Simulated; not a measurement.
## Run report: ZrPH5O2F2, molecular dynamics (part 1 of 4)

ZrPH5O2F2, computed with RHF/def2-SVP.

It belongs to a series of runs on one base structure; here: dynamics from the highest image of the converged band. Figures and captions count atoms from 1; the log counts them from 0 in places.

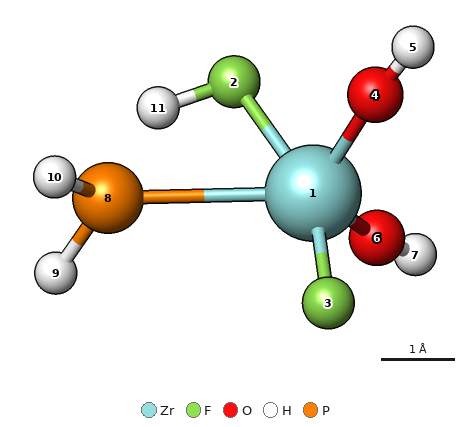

Fig. 1: The input geometry (ball-and-stick view, seen at a tilt; atoms are numbered from 1 in the order of the input). Sticks mark near contacts.

## Input
```yaml
crystal:
  periodic: [false, false, false]
  atoms:
    - { symbol: Zr, position_ang: [-0.203056, -0.592761, -0.320772] }
    - { symbol: F, position_ang: [-0.518647, -0.804187, 1.873] }
    - { symbol: F, position_ang: [0.712089, -0.772266, -1.999949] }
    - { symbol: O, position_ang: [-0.339169, 1.307022, -0.183792] }
    - { symbol: H, position_ang: [-0.527979, 2.227325, -0.147256] }
    - { symbol: O, position_ang: [-1.801831, -1.575874, -0.672578] }
    - { symbol: H, position_ang: [-2.645268, -1.947937, -0.857303] }
    - { symbol: P, position_ang: [1.819197, -1.877069, 1.197386] }
    - { symbol: H, position_ang: [2.098344, -3.240663, 1.057699] }
    - { symbol: H, position_ang: [3.081638, -1.304752, 1.385838] }
    - { symbol: H, position_ang: [0.464282, -1.34034, 2.090331] }
basis:
  gaussian: { orbitals: def2-SVP }
hamiltonian:
  xc: hf
md:
  timestep: 0.5
  n_steps: 200
  ensemble: nve
  temperature: 300.0
  initial_velocities: maxwell_boltzmann
  seed: 10056
```

Run on 2 threads of Arm Neoverse V1, 24 GiB of memory available, shared host.

Run as:
```bash
dft run input.yaml --threads 2 --pin off --max-ram 3072MiB --backend cpu --events-out ev --progress --plain --runs-dir out
```

## The program's output
```
Engine: dft, aarch64-unknown-linux-gnu
Functional definition: HF
  exchange = exact_x
  correlation = 0
1352 factors; integrals over basis functions are off by at most 5.9e-4 eV
mean field evaluation 1: about -20090.8524 eV, gradient 6.4e1 eV
mean field evaluation 2: about -20090.9594 eV, gradient 6.4e1 eV
mean field evaluation 4: about -20098.5042 eV, gradient 3.2e0 eV
mean field evaluation 8: about -20098.5777 eV, gradient 1.5e-1 eV
mean field -20098.57777389 eV, -738.6091098850 hartree, gradient 8.3e-5 eV, S^2 0.000000; 0 other end points of the search recorded, 0 dependent functions left out
the calculation of the forces begins
reference -20098.57777389 eV, -738.6091098850 hartree; 33, 33 occupied and 97, 97 virtual orbitals, 1352 factors
md step     0: t =     0.00 fs  T =   300.0 K  F+E_penalty+E_count = -20098.57777389 eV  E_kin = 0.349002 eV  conserved = -20098.22877189 eV  (37 SCF iters)
these checks for a lower state are left out or cut short: starts, cluster_reference, orbital_swaps, neighbouring_geometries, increment
1352 factors; integrals over basis functions are off by at most 5.5e-4 eV
mean field evaluation 16: about -20098.5704 eV, gradient 1.8e-3 eV
mean field -20098.57046251 eV, -738.6088411968 hartree, gradient 1.1e-5 eV, S^2 0.000000; 0 other end points of the search recorded, 0 dependent functions left out
the calculation of the forces begins
reference -20098.57046251 eV, -738.6088411968 hartree; 33, 33 occupied and 97, 97 virtual orbitals, 1352 factors
md step     1: t =     0.50 fs  T =   293.9 K  F+E_penalty+E_count = -20098.57046251 eV  E_kin = 0.341925 eV  conserved = -20098.22853741 eV  (39 SCF iters)
[... from here on the SCF iterations and repeated set-up lines of each step are left out, up to the last step ...]
md step     2: t =     1.00 fs  T =   279.0 K  F+E_penalty+E_count = -20098.55245709 eV  E_kin = 0.324587 eV  conserved = -20098.22787059 eV  (40 SCF iters)
md step     3: t =     1.50 fs  T =   263.8 K  F+E_penalty+E_count = -20098.53403498 eV  E_kin = 0.306841 eV  conserved = -20098.22719436 eV  (40 SCF iters)
md step     4: t =     2.00 fs  T =   256.6 K  F+E_penalty+E_count = -20098.52547358 eV  E_kin = 0.298483 eV  conserved = -20098.22699074 eV  (40 SCF iters)
md step     5: t =     2.50 fs  T =   260.1 K  F+E_penalty+E_count = -20098.52993849 eV  E_kin = 0.302576 eV  conserved = -20098.22736243 eV  (40 SCF iters)
md step     6: t =     3.00 fs  T =   269.9 K  F+E_penalty+E_count = -20098.54197640 eV  E_kin = 0.314035 eV  conserved = -20098.22794092 eV  (39 SCF iters)
md step     7: t =     3.50 fs  T =   279.1 K  F+E_penalty+E_count = -20098.55291874 eV  E_kin = 0.324669 eV  conserved = -20098.22824937 eV  (40 SCF iters)
md step     8: t =     4.00 fs  T =   283.6 K  F+E_penalty+E_count = -20098.55804372 eV  E_kin = 0.329955 eV  conserved = -20098.22808838 eV  (40 SCF iters)
md step     9: t =     4.50 fs  T =   285.6 K  F+E_penalty+E_count = -20098.55979841 eV  E_kin = 0.332201 eV  conserved = -20098.22759717 eV  (39 SCF iters)
md step    10: t =     5.00 fs  T =   291.2 K  F+E_penalty+E_count = -20098.56589534 eV  E_kin = 0.338820 eV  conserved = -20098.22707545 eV  (39 SCF iters)
md step    11: t =     5.50 fs  T =   307.7 K  F+E_penalty+E_count = -20098.58476450 eV  E_kin = 0.357970 eV  conserved = -20098.22679420 eV  (40 SCF iters)
md step    12: t =     6.00 fs  T =   339.0 K  F+E_penalty+E_count = -20098.62127087 eV  E_kin = 0.394371 eV  conserved = -20098.22689937 eV  (40 SCF iters)
md step    13: t =     6.50 fs  T =   384.2 K  F+E_penalty+E_count = -20098.67437679 eV  E_kin = 0.447002 eV  conserved = -20098.22737494 eV  (39 SCF iters)
md step    14: t =     7.00 fs  T =   437.8 K  F+E_penalty+E_count = -20098.73739898 eV  E_kin = 0.509361 eV  conserved = -20098.22803827 eV  (39 SCF iters)
md step    15: t =     7.50 fs  T =   492.0 K  F+E_penalty+E_count = -20098.80091934 eV  E_kin = 0.572347 eV  conserved = -20098.22857268 eV  (38 SCF iters)
md step    16: t =     8.00 fs  T =   540.7 K  F+E_penalty+E_count = -20098.85768458 eV  E_kin = 0.629033 eV  conserved = -20098.22865180 eV  (38 SCF iters)
md step    17: t =     8.50 fs  T =   583.9 K  F+E_penalty+E_count = -20098.90742518 eV  E_kin = 0.679256 eV  conserved = -20098.22816917 eV  (38 SCF iters)
md step    18: t =     9.00 fs  T =   628.1 K  F+E_penalty+E_count = -20098.95813786 eV  E_kin = 0.730709 eV  conserved = -20098.22742926 eV  (63 SCF iters)
md step    19: t =     9.50 fs  T =   682.7 K  F+E_penalty+E_count = -20099.02125474 eV  E_kin = 0.794219 eV  conserved = -20098.22703559 eV  (38 SCF iters)
md step    20: t =    10.00 fs  T =   752.4 K  F+E_penalty+E_count = -20099.10268803 eV  E_kin = 0.875265 eV  conserved = -20098.22742266 eV  (39 SCF iters)
md step    21: t =    10.50 fs  T =   832.2 K  F+E_penalty+E_count = -20099.19658547 eV  E_kin = 0.968120 eV  conserved = -20098.22846556 eV  (38 SCF iters)
md step    22: t =    11.00 fs  T =   909.2 K  F+E_penalty+E_count = -20099.28730368 eV  E_kin = 1.057702 eV  conserved = -20098.22960194 eV  (39 SCF iters)
md step    23: t =    11.50 fs  T =   969.2 K  F+E_penalty+E_count = -20099.35781589 eV  E_kin = 1.127515 eV  conserved = -20098.23030061 eV  (38 SCF iters)
md step    24: t =    12.00 fs  T =  1003.5 K  F+E_penalty+E_count = -20099.39777497 eV  E_kin = 1.167398 eV  conserved = -20098.23037716 eV  (39 SCF iters)
md step    25: t =    12.50 fs  T =  1011.3 K  F+E_penalty+E_count = -20099.40642902 eV  E_kin = 1.176450 eV  conserved = -20098.22997916 eV  (38 SCF iters)
md step    26: t =    13.00 fs  T =   998.0 K  F+E_penalty+E_count = -20099.39041498 eV  E_kin = 1.161014 eV  conserved = -20098.22940081 eV  (39 SCF iters)
md step    27: t =    13.50 fs  T =   971.5 K  F+E_penalty+E_count = -20099.35918521 eV  E_kin = 1.130243 eV  conserved = -20098.22894252 eV  (40 SCF iters)
md step    28: t =    14.00 fs  T =   938.6 K  F+E_penalty+E_count = -20099.32057983 eV  E_kin = 1.091875 eV  conserved = -20098.22870449 eV  (39 SCF iters)
md step    29: t =    14.50 fs  T =   902.5 K  F+E_penalty+E_count = -20099.27858348 eV  E_kin = 1.049877 eV  conserved = -20098.22870625 eV  (40 SCF iters)
md step    30: t =    15.00 fs  T =   863.6 K  F+E_penalty+E_count = -20099.23342721 eV  E_kin = 1.004648 eV  conserved = -20098.22877902 eV  (39 SCF iters)
md step    31: t =    15.50 fs  T =   821.5 K  F+E_penalty+E_count = -20099.18435115 eV  E_kin = 0.955692 eV  conserved = -20098.22865944 eV  (40 SCF iters)
md step    32: t =    16.00 fs  T =   778.4 K  F+E_penalty+E_count = -20099.13365601 eV  E_kin = 0.905497 eV  conserved = -20098.22815913 eV  (39 SCF iters)
md step    33: t =    16.50 fs  T =   741.0 K  F+E_penalty+E_count = -20099.08939990 eV  E_kin = 0.862025 eV  conserved = -20098.22737519 eV  (39 SCF iters)
md step    34: t =    17.00 fs  T =   719.4 K  F+E_penalty+E_count = -20099.06371355 eV  E_kin = 0.836955 eV  conserved = -20098.22675807 eV  (39 SCF iters)
md step    35: t =    17.50 fs  T =   721.6 K  F+E_penalty+E_count = -20099.06622415 eV  E_kin = 0.839511 eV  conserved = -20098.22671292 eV  (39 SCF iters)
md step    36: t =    18.00 fs  T =   748.0 K  F+E_penalty+E_count = -20099.09750328 eV  E_kin = 0.870180 eV  conserved = -20098.22732316 eV  (39 SCF iters)
md step    37: t =    18.50 fs  T =   790.8 K  F+E_penalty+E_count = -20099.14811250 eV  E_kin = 0.919955 eV  conserved = -20098.22815757 eV  (39 SCF iters)
md step    38: t =    19.00 fs  T =   838.9 K  F+E_penalty+E_count = -20099.20471643 eV  E_kin = 0.975938 eV  conserved = -20098.22877849 eV  (39 SCF iters)
md step    39: t =    19.50 fs  T =   884.0 K  F+E_penalty+E_count = -20099.25736446 eV  E_kin = 1.028412 eV  conserved = -20098.22895282 eV  (39 SCF iters)
md step    40: t =    20.00 fs  T =   923.4 K  F+E_penalty+E_count = -20099.30296943 eV  E_kin = 1.074198 eV  conserved = -20098.22877156 eV  (40 SCF iters)
md step    41: t =    20.50 fs  T =   958.8 K  F+E_penalty+E_count = -20099.34388976 eV  E_kin = 1.115360 eV  conserved = -20098.22852972 eV  (40 SCF iters)
md step    42: t =    21.00 fs  T =   993.4 K  F+E_penalty+E_count = -20099.38410334 eV  E_kin = 1.155714 eV  conserved = -20098.22838930 eV  (40 SCF iters)
md step    43: t =    21.50 fs  T =  1029.7 K  F+E_penalty+E_count = -20099.42630453 eV  E_kin = 1.197899 eV  conserved = -20098.22840601 eV  (39 SCF iters)
md step    44: t =    22.00 fs  T =  1067.9 K  F+E_penalty+E_count = -20099.47083538 eV  E_kin = 1.242312 eV  conserved = -20098.22852292 eV  (39 SCF iters)
md step    45: t =    22.50 fs  T =  1107.0 K  F+E_penalty+E_count = -20099.51644370 eV  E_kin = 1.287813 eV  conserved = -20098.22863047 eV  (38 SCF iters)
md step    46: t =    23.00 fs  T =  1146.1 K  F+E_penalty+E_count = -20099.56195707 eV  E_kin = 1.333327 eV  conserved = -20098.22863003 eV  (39 SCF iters)
md step    47: t =    23.50 fs  T =  1185.7 K  F+E_penalty+E_count = -20099.60784414 eV  E_kin = 1.379362 eV  conserved = -20098.22848215 eV  (40 SCF iters)
md step    48: t =    24.00 fs  T =  1227.9 K  F+E_penalty+E_count = -20099.65673969 eV  E_kin = 1.428455 eV  conserved = -20098.22828492 eV  (40 SCF iters)
md step    49: t =    24.50 fs  T =  1275.3 K  F+E_penalty+E_count = -20099.71191267 eV  E_kin = 1.483640 eV  conserved = -20098.22827244 eV  (40 SCF iters)
md step    50: t =    25.00 fs  T =  1327.9 K  F+E_penalty+E_count = -20099.77350319 eV  E_kin = 1.544791 eV  conserved = -20098.22871258 eV  (39 SCF iters)
md step    51: t =    25.50 fs  T =  1379.5 K  F+E_penalty+E_count = -20099.83449926 eV  E_kin = 1.604877 eV  conserved = -20098.22962215 eV  (67 SCF iters)
md step    52: t =    26.00 fs  T =  1418.3 K  F+E_penalty+E_count = -20099.88063127 eV  E_kin = 1.650011 eV  conserved = -20098.23061977 eV  (40 SCF iters)
md step    53: t =    26.50 fs  T =  1431.2 K  F+E_penalty+E_count = -20099.89615730 eV  E_kin = 1.664983 eV  conserved = -20098.23117424 eV  (38 SCF iters)
md step    54: t =    27.00 fs  T =  1410.5 K  F+E_penalty+E_count = -20099.87193316 eV  E_kin = 1.640930 eV  conserved = -20098.23100268 eV  (39 SCF iters)
md step    55: t =    27.50 fs  T =  1357.9 K  F+E_penalty+E_count = -20099.80991037 eV  E_kin = 1.579692 eV  conserved = -20098.23021821 eV  (38 SCF iters)
md step    56: t =    28.00 fs  T =  1282.9 K  F+E_penalty+E_count = -20099.72167181 eV  E_kin = 1.492488 eV  conserved = -20098.22918415 eV  (40 SCF iters)
md step    57: t =    28.50 fs  T =  1198.9 K  F+E_penalty+E_count = -20099.62302751 eV  E_kin = 1.394755 eV  conserved = -20098.22827286 eV  (39 SCF iters)
md step    58: t =    29.00 fs  T =  1117.8 K  F+E_penalty+E_count = -20099.52813898 eV  E_kin = 1.300406 eV  conserved = -20098.22773344 eV  (39 SCF iters)
md step    59: t =    29.50 fs  T =  1046.8 K  F+E_penalty+E_count = -20099.44545508 eV  E_kin = 1.217807 eV  conserved = -20098.22764843 eV  (40 SCF iters)
md step    60: t =    30.00 fs  T =   987.2 K  F+E_penalty+E_count = -20099.37633331 eV  E_kin = 1.148403 eV  conserved = -20098.22793003 eV  (40 SCF iters)
md step    61: t =    30.50 fs  T =   935.3 K  F+E_penalty+E_count = -20099.31642884 eV  E_kin = 1.088084 eV  conserved = -20098.22834531 eV  (39 SCF iters)
md step    62: t =    31.00 fs  T =   886.1 K  F+E_penalty+E_count = -20099.25941271 eV  E_kin = 1.030825 eV  conserved = -20098.22858788 eV  (40 SCF iters)
md step    63: t =    31.50 fs  T =   836.6 K  F+E_penalty+E_count = -20099.20171643 eV  E_kin = 0.973273 eV  conserved = -20098.22844393 eV  (40 SCF iters)
md step    64: t =    32.00 fs  T =   788.8 K  F+E_penalty+E_count = -20099.14568368 eV  E_kin = 0.917694 eV  conserved = -20098.22798985 eV  (39 SCF iters)
md step    65: t =    32.50 fs  T =   748.4 K  F+E_penalty+E_count = -20099.09825251 eV  E_kin = 0.870633 eV  conserved = -20098.22761938 eV  (39 SCF iters)
md step    66: t =    33.00 fs  T =   719.8 K  F+E_penalty+E_count = -20099.06505211 eV  E_kin = 0.837325 eV  conserved = -20098.22772688 eV  (39 SCF iters)
md step    67: t =    33.50 fs  T =   701.7 K  F+E_penalty+E_count = -20099.04462657 eV  E_kin = 0.816317 eV  conserved = -20098.22831002 eV  (39 SCF iters)
md step    68: t =    34.00 fs  T =   687.5 K  F+E_penalty+E_count = -20099.02863979 eV  E_kin = 0.799739 eV  conserved = -20098.22890077 eV  (39 SCF iters)
md step    69: t =    34.50 fs  T =   670.2 K  F+E_penalty+E_count = -20099.00870837 eV  E_kin = 0.779726 eV  conserved = -20098.22898195 eV  (39 SCF iters)
md step    70: t =    35.00 fs  T =   649.6 K  F+E_penalty+E_count = -20098.98406197 eV  E_kin = 0.755670 eV  conserved = -20098.22839236 eV  (39 SCF iters)
md step    71: t =    35.50 fs  T =   633.2 K  F+E_penalty+E_count = -20098.96402276 eV  E_kin = 0.736577 eV  conserved = -20098.22744539 eV  (40 SCF iters)
md step    72: t =    36.00 fs  T =   633.5 K  F+E_penalty+E_count = -20098.96362683 eV  E_kin = 0.737014 eV  conserved = -20098.22661313 eV  (40 SCF iters)
md step    73: t =    36.50 fs  T =   661.3 K  F+E_penalty+E_count = -20098.99568813 eV  E_kin = 0.769276 eV  conserved = -20098.22641245 eV  (39 SCF iters)
md step    74: t =    37.00 fs  T =   718.8 K  F+E_penalty+E_count = -20099.06324056 eV  E_kin = 0.836207 eV  conserved = -20098.22703328 eV  (39 SCF iters)
md step    75: t =    37.50 fs  T =   798.0 K  F+E_penalty+E_count = -20099.15663575 eV  E_kin = 0.928355 eV  conserved = -20098.22828121 eV  (40 SCF iters)
md step    76: t =    38.00 fs  T =   882.6 K  F+E_penalty+E_count = -20099.25648085 eV  E_kin = 1.026799 eV  conserved = -20098.22968163 eV  (40 SCF iters)
md step    77: t =    38.50 fs  T =   954.4 K  F+E_penalty+E_count = -20099.34093503 eV  E_kin = 1.110242 eV  conserved = -20098.23069277 eV  (39 SCF iters)
md step    78: t =    39.00 fs  T =   999.9 K  F+E_penalty+E_count = -20099.39410516 eV  E_kin = 1.163173 eV  conserved = -20098.23093251 eV  (39 SCF iters)
md step    79: t =    39.50 fs  T =  1015.7 K  F+E_penalty+E_count = -20099.41195802 eV  E_kin = 1.181592 eV  conserved = -20098.23036567 eV  (39 SCF iters)
md step    80: t =    40.00 fs  T =  1008.7 K  F+E_penalty+E_count = -20099.40281011 eV  E_kin = 1.173440 eV  conserved = -20098.22937045 eV  (40 SCF iters)
md step    81: t =    40.50 fs  T =   991.1 K  F+E_penalty+E_count = -20099.38155819 eV  E_kin = 1.153024 eV  conserved = -20098.22853383 eV  (40 SCF iters)
md step    82: t =    41.00 fs  T =   973.6 K  F+E_penalty+E_count = -20099.36086622 eV  E_kin = 1.132633 eV  conserved = -20098.22823319 eV  (40 SCF iters)
md step    83: t =    41.50 fs  T =   960.3 K  F+E_penalty+E_count = -20099.34547735 eV  E_kin = 1.117100 eV  conserved = -20098.22837778 eV  (40 SCF iters)
md step    84: t =    42.00 fs  T =   949.7 K  F+E_penalty+E_count = -20099.33339511 eV  E_kin = 1.104814 eV  conserved = -20098.22858147 eV  (40 SCF iters)
md step    85: t =    42.50 fs  T =   939.5 K  F+E_penalty+E_count = -20099.32153976 eV  E_kin = 1.093002 eV  conserved = -20098.22853745 eV  (39 SCF iters)
md step    86: t =    43.00 fs  T =   930.3 K  F+E_penalty+E_count = -20099.31042149 eV  E_kin = 1.082200 eV  conserved = -20098.22822164 eV  (62 SCF iters)
md step    87: t =    43.50 fs  T =   925.7 K  F+E_penalty+E_count = -20099.30468840 eV  E_kin = 1.076861 eV  conserved = -20098.22782762 eV  (40 SCF iters)
md step    88: t =    44.00 fs  T =   930.7 K  F+E_penalty+E_count = -20099.31026866 eV  E_kin = 1.082666 eV  conserved = -20098.22760222 eV  (40 SCF iters)
md step    89: t =    44.50 fs  T =   948.0 K  F+E_penalty+E_count = -20099.33054847 eV  E_kin = 1.102831 eV  conserved = -20098.22771790 eV  (40 SCF iters)
md step    90: t =    45.00 fs  T =   976.0 K  F+E_penalty+E_count = -20099.36365063 eV  E_kin = 1.135439 eV  conserved = -20098.22821129 eV  (40 SCF iters)
md step    91: t =    45.50 fs  T =  1008.3 K  F+E_penalty+E_count = -20099.40189979 eV  E_kin = 1.172941 eV  conserved = -20098.22895854 eV  (39 SCF iters)
md step    92: t =    46.00 fs  T =  1035.1 K  F+E_penalty+E_count = -20099.43386605 eV  E_kin = 1.204182 eV  conserved = -20098.22968397 eV  (39 SCF iters)
md step    93: t =    46.50 fs  T =  1047.6 K  F+E_penalty+E_count = -20099.44878011 eV  E_kin = 1.218754 eV  conserved = -20098.23002649 eV  (39 SCF iters)
md step    94: t =    47.00 fs  T =  1042.2 K  F+E_penalty+E_count = -20099.44211808 eV  E_kin = 1.212414 eV  conserved = -20098.22970435 eV  (40 SCF iters)
md step    95: t =    47.50 fs  T =  1023.8 K  F+E_penalty+E_count = -20099.41972405 eV  E_kin = 1.190991 eV  conserved = -20098.22873294 eV  (40 SCF iters)
md step    96: t =    48.00 fs  T =  1005.5 K  F+E_penalty+E_count = -20099.39726379 eV  E_kin = 1.169749 eV  conserved = -20098.22751486 eV  (40 SCF iters)
md step    97: t =    48.50 fs  T =  1003.4 K  F+E_penalty+E_count = -20099.39390666 eV  E_kin = 1.167270 eV  conserved = -20098.22663700 eV  (40 SCF iters)
md step    98: t =    49.00 fs  T =  1028.8 K  F+E_penalty+E_count = -20099.42338947 eV  E_kin = 1.196892 eV  conserved = -20098.22649789 eV  (40 SCF iters)
md step    99: t =    49.50 fs  T =  1083.8 K  F+E_penalty+E_count = -20099.48797175 eV  E_kin = 1.260879 eV  conserved = -20098.22709232 eV  (39 SCF iters)
md step   100: t =    50.00 fs  T =  1160.8 K  F+E_penalty+E_count = -20099.57848708 eV  E_kin = 1.350393 eV  conserved = -20098.22809455 eV  (40 SCF iters)
md step   101: t =    50.50 fs  T =  1246.6 K  F+E_penalty+E_count = -20099.67931796 eV  E_kin = 1.450225 eV  conserved = -20098.22909279 eV  (40 SCF iters)
md step   102: t =    51.00 fs  T =  1328.0 K  F+E_penalty+E_count = -20099.77474437 eV  E_kin = 1.544952 eV  conserved = -20098.22979244 eV  (40 SCF iters)
md step   103: t =    51.50 fs  T =  1395.5 K  F+E_penalty+E_count = -20099.85351332 eV  E_kin = 1.623408 eV  conserved = -20098.23010552 eV  (40 SCF iters)
md step   104: t =    52.00 fs  T =  1444.2 K  F+E_penalty+E_count = -20099.91023730 eV  E_kin = 1.680113 eV  conserved = -20098.23012395 eV  (40 SCF iters)
md step   105: t =    52.50 fs  T =  1473.4 K  F+E_penalty+E_count = -20099.94403983 eV  E_kin = 1.714021 eV  conserved = -20098.23001908 eV  (39 SCF iters)
md step   106: t =    53.00 fs  T =  1483.7 K  F+E_penalty+E_count = -20099.95598891 eV  E_kin = 1.726060 eV  conserved = -20098.22992933 eV  (39 SCF iters)
md step   107: t =    53.50 fs  T =  1476.1 K  F+E_penalty+E_count = -20099.94706017 eV  E_kin = 1.717181 eV  conserved = -20098.22987909 eV  (40 SCF iters)
```

The run behind this (11 atoms in its input) needed 9.4 min (wall time) on 2 threads of Arm Neoverse V1. The machine was shared, and the program was a development build.
